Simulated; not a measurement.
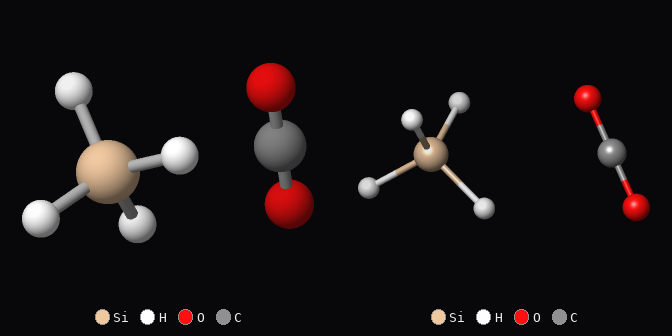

Two views of one molecule.

The computed structure is the end point of a PBE0-D4/def2-TZVP optimisation.

Description:

It has 8 atoms: 1 carbon, 4 hydrogen, 2 oxygen and 1 silicon (CH4O2Si). Judged by distances it falls into 2 fragments: SiH4, CO2. Coordination: 1 Si tetrahedral; 1 C linear.

The PBE0-D4/def2-TZVP run behind this (8 atoms in its input) needed 37 s (wall time) on 2 threads of Arm Neoverse V1. The host was shared with other jobs. The program was a development build.
